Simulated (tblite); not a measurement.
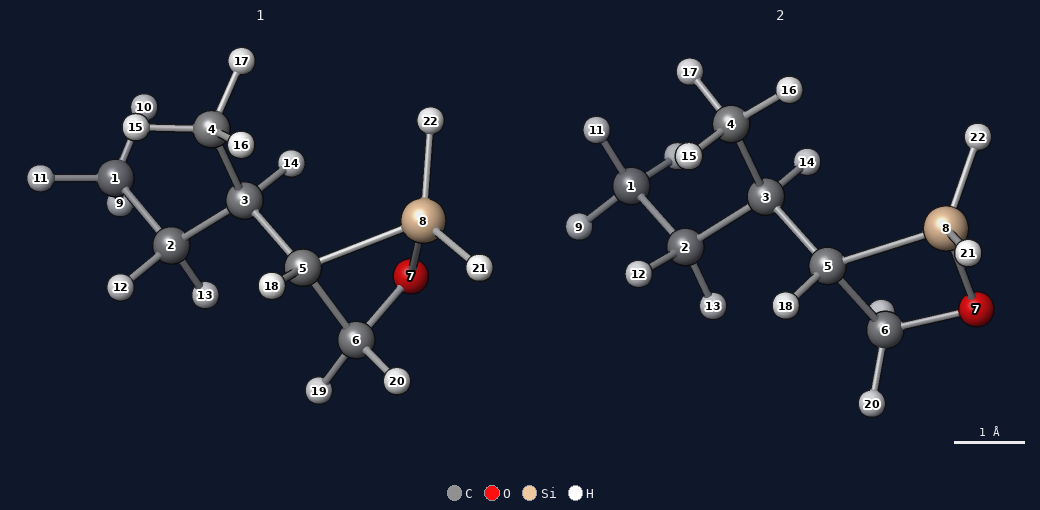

Two geometries of C6H14OSi, drawn at one scale. One is the start of a relaxation, the other its converged end. The picture is a ball-and-stick view, seen at a tilt.

Theory: GFN2-xTB geometry optimisation, gas phase (tblite 0.8.0). 

**Which of the two is the end point?**

Structure 2 is the relaxed one. H19 moves most after the best rigid fit: 1.46 Å. By element the largest moves are H 1.46 Å, O 1.17 Å, Si 0.46 Å, C 0.34 Å. Near-neighbour distances that change, for instance: C6–O7 1.375 → 1.433 Å, O7–Si8 1.701 → 1.654 Å, C2–C3 1.489 → 1.535 Å, C5–Si8 1.875 → 1.915 Å. Among the angles between lasting bonds that change: C3–C5–Si8 108.5° → 120.1°, C6–O7–Si8 88.0° → 97.0°, O7–C6–H19 116.9° → 108.8°. Among other motions, torsion angles change about C3–C4 by about 55°, C6–O7 by about 55°, C5–C6 by about 50°. After 168 geometry steps the energy has fallen by 41.4 kcal/mol.

The GFN2-xTB geometry optimisation behind this (22 atoms in its input) needed 2.5 s of wall time on one thread of Arm Neoverse N1, with a peak memory of 0.18 GiB. The host was shared, so the time is rough.
